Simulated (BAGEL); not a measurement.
**One shape, several levels: doublet C2H4O2Si+**

We compute a comparison of 5 runs (UHF/STO-3G, ROHF/6-31G*, UHF/6-31G*, ROHF/cc-pVDZ, UHF/cc-pVDZ) of doublet C2H4O2Si+. 

Program for the calculation: BAGEL 1.2.2.

16 further runs of the same task are left out: 16 set aside as unsound or not needed.

**1. Starting point**

C2H4O2Si+: 9 atoms, total charge +1, spin state doublet. As SMILES of the parent species, `C1=CO[SiH2]O1`. Geometry: relaxed at GFN2-xTB. That shape belongs to the parent species and isn't relaxed for this state.

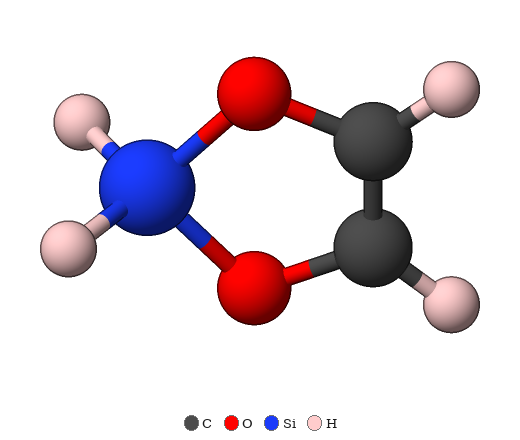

Viewed from a chosen angle; carbon dark grey, oxygen red, silicon blue, hydrogen pink.

**2. A single-point energy at UHF/STO-3G (density fitting with qzvpp-jkfit) (run 1)**

calc.json

```json
{ "bagel": [

{
  "title": "molecule",
  "basis": "sto-3g",
  "df_basis": "qzvpp-jkfit",
  "angstrom": true,
  "geometry": [
    { "atom": "C", "xyz": [       0.373560,       1.089810,      -0.479510 ] },
    { "atom": "C", "xyz": [       1.102730,       0.422090,       0.402540 ] },
    { "atom": "O", "xyz": [       0.530910,      -0.750840,       0.814740 ] },
    { "atom": "Si", "xyz": [      -0.924820,      -0.947080,       0.048140 ] },
    { "atom": "O", "xyz": [      -0.804560,       0.471240,      -0.800470 ] },
    { "atom": "H", "xyz": [       0.575200,       2.024760,      -0.963670 ] },
    { "atom": "H", "xyz": [       2.055620,       0.669670,       0.826730 ] },
    { "atom": "H", "xyz": [      -0.886430,      -2.090700,      -0.848530 ] },
    { "atom": "H", "xyz": [      -2.022210,      -0.888960,       1.000040 ] }
  ]
},

{
  "title": "uhf",
  "charge": 1,
  "nopen": 1
},

{
  "title": "print",
  "file": "orbitals.molden",
  "orbitals": true
}

]}
```

Started as:

```sh
$ BAGEL_NUM_THREADS=1 BAGEL calc.json > calc.out
```

Output:

```text
* using 1 threads per process

  ===============================================================
  ===============================================================

  *** Geometry ***

  { "atom" : "C", "xyz" : [      0.705926,      2.059442,     -0.906143 ] },
  { "atom" : "C", "xyz" : [      2.083858,      0.797635,      0.760690 ] },
  { "atom" : "O", "xyz" : [      1.003274,     -1.418882,      1.539635 ] },
[... 5 lines of this table left out ...]
  { "atom" : "H", "xyz" : [     -3.821423,     -1.679891,      1.889802 ] },

  Number of auxiliary basis functions:      504

  Since a DF basis is specified, we compute 2- and 3-index integrals:
    o Being stored without compression. Storage requirement is 0.004 GB

  Number of basis functions:       33
  Number of electrons      :       46

    * METHOD: MOLECULE                             0.20

  *** Open-shell HF ***

  === Nuclear Repulsion ===
   236.5934516921

      * DIIS with orbital gradients will be used.

  === UHF iteration (sto-3g) ===
      0       -510.13492469          0.03614147           0.05
      1       -510.22969877          0.01822961           0.05
      2       -510.24788372          0.00918144           0.05
[... 22 lines of this table left out ...]
     25       -510.25525379          0.00000001           0.05
    * SCF iteration converged.

    * S^2 (UHF) is 0.7761

    * Permanent dipole moment:
           (   -0.164188,    -0.169278,     0.009221) a.u.

    * METHOD: UHF                                  1.29

    * METHOD: PRINT                                0.00

  ===============================================================
```

Run time: 1.6 s. Hardware: 1 thread of Arm Neoverse V1, shared host.

**3. A single-point energy at ROHF/6-31G(d) (density fitting with qzvpp-jkfit, spherical functions) (run 2)**

job.json

```json
{ "bagel" : [

{
  "title" : "molecule",
  "basis" : "6-31gs.json",
  "df_basis" : "qzvpp-jkfit",
  "angstrom" : true,
  "geometry" : [
    { "atom" : "C", "xyz" : [    0.373560,    1.089810,   -0.479510 ] },
    { "atom" : "C", "xyz" : [    1.102730,    0.422090,    0.402540 ] },
    { "atom" : "O", "xyz" : [    0.530910,   -0.750840,    0.814740 ] },
    { "atom" : "Si", "xyz" : [   -0.924820,   -0.947080,    0.048140 ] },
    { "atom" : "O", "xyz" : [   -0.804560,    0.471240,   -0.800470 ] },
    { "atom" : "H", "xyz" : [    0.575200,    2.024760,   -0.963670 ] },
    { "atom" : "H", "xyz" : [    2.055620,    0.669670,    0.826730 ] },
    { "atom" : "H", "xyz" : [   -0.886430,   -2.090700,   -0.848530 ] },
    { "atom" : "H", "xyz" : [   -2.022210,   -0.888960,    1.000040 ] }
  ]
},
{ "title" : "rohf", "charge" : 1, "nopen" : 1 },
{ "title" : "print", "file" : "orbitals.molden", "orbitals" : true }

]}
```

The basis set 6-31G* is read from a file made from the Basis Set Exchange's data (not shown).

Started as:

```sh
$ BAGEL_NUM_THREADS=1 BAGEL job.json > job.out
```

Output:

```text
* using 1 threads per process

  ===============================================================
  ===============================================================

  *** Geometry ***

  { "atom" : "C", "xyz" : [      0.705926,      2.059442,     -0.906143 ] },
  { "atom" : "C", "xyz" : [      2.083858,      0.797635,      0.760690 ] },
  { "atom" : "O", "xyz" : [      1.003274,     -1.418882,      1.539635 ] },
[... 5 lines of this table left out ...]
  { "atom" : "H", "xyz" : [     -3.821423,     -1.679891,      1.889802 ] },

  Number of auxiliary basis functions:      504

  Since a DF basis is specified, we compute 2- and 3-index integrals:
    o Being stored without compression. Storage requirement is 0.027 GB

  Number of basis functions:       82
  Number of electrons      :       46

    * METHOD: MOLECULE                             0.28

  *** Open-shell HF ***

  === Nuclear Repulsion ===
   236.5934516921

      * DIIS with orbital gradients will be used.

  === ROHF iteration (6-31gs.json) ===
      0       -516.23947564          0.04029480           0.13
      1       -516.36873188          0.02837067           0.13
      2       -516.40767466          0.02096786           0.13
[... 11 lines of this table left out ...]
     14       -516.45457455          0.00000001           0.13
    * SCF iteration converged.

    * S^2 (ROHF) is 0.7500

    * Permanent dipole moment:
           (   -0.919826,    -0.941448,     0.047611) a.u.

    * METHOD: ROHF                                 2.12

    * METHOD: PRINT                                0.02

  ===============================================================
```

Wall time 2.5 s (1 thread of Arm Neoverse V1, shared host); peak memory 0.12 GiB.

**4. The energy at UHF/6-31G(d) (density fitting with qzvpp-jkfit, spherical functions) (run 3)**

Edit calc.json of step 2 so:

```diff
@@ -4,3 +4,3 @@
   "title": "molecule",
-  "basis": "sto-3g",
+  "basis": "6-31gs.json",
   "df_basis": "qzvpp-jkfit",
@@ -20,13 +20,5 @@
 
-{
-  "title": "uhf",
-  "charge": 1,
-  "nopen": 1
-},
+{ "title": "uhf", "charge": 1, "nopen": 1 },
 
-{
-  "title": "print",
-  "file": "orbitals.molden",
-  "orbitals": true
-}
+{ "title": "print", "file": "orbitals.molden", "orbitals": true }
```

The basis set 6-31G* is read from a file made from the Basis Set Exchange's data (not shown).

Started as:

```sh
$ BAGEL_NUM_THREADS=1 BAGEL calc.json > calc.out
```

Output:

```text
* using 1 threads per process

  ===============================================================
  ===============================================================

  *** Geometry ***

  { "atom" : "C", "xyz" : [      0.705926,      2.059442,     -0.906143 ] },
  { "atom" : "C", "xyz" : [      2.083858,      0.797635,      0.760690 ] },
  { "atom" : "O", "xyz" : [      1.003274,     -1.418882,      1.539635 ] },
[... 5 lines of this table left out ...]
  { "atom" : "H", "xyz" : [     -3.821423,     -1.679891,      1.889802 ] },

  Number of auxiliary basis functions:      504

  Since a DF basis is specified, we compute 2- and 3-index integrals:
    o Being stored without compression. Storage requirement is 0.027 GB

  Number of basis functions:       82
  Number of electrons      :       46

    * METHOD: MOLECULE                             0.27

  *** Open-shell HF ***

  === Nuclear Repulsion ===
   236.5934516921

      * DIIS with orbital gradients will be used.

  === UHF iteration (6-31gs.json) ===
      0       -516.23947564          0.04029480           0.13
      1       -516.37360548          0.02812330           0.13
      2       -516.41353122          0.02048484           0.13
[... 15 lines of this table left out ...]
     18       -516.45803644          0.00000001           0.13
    * SCF iteration converged.

    * S^2 (UHF) is 0.7595

    * Permanent dipole moment:
           (   -0.888780,    -0.909628,     0.045971) a.u.

    * METHOD: UHF                                  2.62

    * METHOD: PRINT                                0.02

  ===============================================================
```

Run time: 3.3 s. Hardware: 1 thread of Arm Neoverse V1, shared host; peak memory 0.12 GiB.

Run 4 isn't shown in full; the table further down has it.

**5. The energy at UHF/cc-pVDZ (density fitting with qzvpp-jkfit) (run 5)**

hf.json

```json
{ "bagel": [

{
  "title": "molecule",
  "basis": "cc-pvdz.json",
  "df_basis": "qzvpp-jkfit",
  "angstrom": true,
  "geometry": [
    { "atom": "C", "xyz": [    0.373560,    1.089810,   -0.479510 ] },
    { "atom": "C", "xyz": [    1.102730,    0.422090,    0.402540 ] },
    { "atom": "O", "xyz": [    0.530910,   -0.750840,    0.814740 ] },
    { "atom": "Si", "xyz": [   -0.924820,   -0.947080,    0.048140 ] },
    { "atom": "O", "xyz": [   -0.804560,    0.471240,   -0.800470 ] },
    { "atom": "H", "xyz": [    0.575200,    2.024760,   -0.963670 ] },
    { "atom": "H", "xyz": [    2.055620,    0.669670,    0.826730 ] },
    { "atom": "H", "xyz": [   -0.886430,   -2.090700,   -0.848530 ] },
    { "atom": "H", "xyz": [   -2.022210,   -0.888960,    1.000040 ] }
  ]
},
{
  "title": "uhf",
  "charge": 1,
  "nopen": 1
},
{
  "title": "print",
  "file": "orbitals.molden",
  "orbitals": true
}

]}
```

The basis set cc-pVDZ is read from a file made from the Basis Set Exchange's data (not shown).

Started as:

```sh
$ BAGEL_NUM_THREADS=1 BAGEL hf.json > hf.out
```

Output:

```text
* using 1 threads per process

  ===============================================================
  ===============================================================

  *** Geometry ***

  { "atom" : "C", "xyz" : [      0.705926,      2.059442,     -0.906143 ] },
  { "atom" : "C", "xyz" : [      2.083858,      0.797635,      0.760690 ] },
  { "atom" : "O", "xyz" : [      1.003274,     -1.418882,      1.539635 ] },
[... 5 lines of this table left out ...]
  { "atom" : "H", "xyz" : [     -3.821423,     -1.679891,      1.889802 ] },

  Number of auxiliary basis functions:      504

  Since a DF basis is specified, we compute 2- and 3-index integrals:
    o Being stored without compression. Storage requirement is 0.036 GB

  Number of basis functions:       94
  Number of electrons      :       46

    * METHOD: MOLECULE                             0.29

  *** Open-shell HF ***

  === Nuclear Repulsion ===
   236.5934516921

      * DIIS with orbital gradients will be used.

  === UHF iteration (cc-pvdz.json) ===
      0       -516.25663495          0.02900852           0.16
      1       -516.38242246          0.02352524           0.15
      2       -516.42739812          0.01613710           0.15
[... 14 lines of this table left out ...]
     17       -516.47997864          0.00000001           0.15
    * SCF iteration converged.

    * S^2 (UHF) is 0.7603

    * Permanent dipole moment:
           (   -0.859632,    -0.879785,     0.044446) a.u.

    * METHOD: UHF                                  2.92

    * METHOD: PRINT                                0.02

  ===============================================================
```

Wall time 3.6 s (1 thread of Arm Neoverse V1, shared host); peak memory 0.14 GiB.

**6. Overview of the runs**

| run | level | energy (Eh) | ⟨S²⟩ | wall time |
| --- | --- | --- | --- | --- |
| 1 | UHF/STO-3G (density fitting with qzvpp-jkfit) | -510.255254 | 0.776 | 1.6 s |
| 2 | ROHF/6-31G* (density fitting with qzvpp-jkfit, spherical functions) | -516.454575 | 0.750 | 2.5 s |
| 3 | UHF/6-31G* (density fitting with qzvpp-jkfit, spherical functions) | -516.458036 | 0.759 | 3.3 s |
| 4 | ROHF/cc-pVDZ (density fitting with qzvpp-jkfit) | -516.476369 | 0.750 | 3 s |
| 5 | UHF/cc-pVDZ (density fitting with qzvpp-jkfit) | -516.479979 | 0.760 | 3.6 s |

**7. Summary of results**

| quantity | value |
| --- | --- |
| run 5: total energy | -516.47998 Eh |
| run 5: ⟨S²⟩ | 0.760 |

In run 1 the basis is minimal, so the values are rough. All runs together took 14 s, the longest 3.6 s.
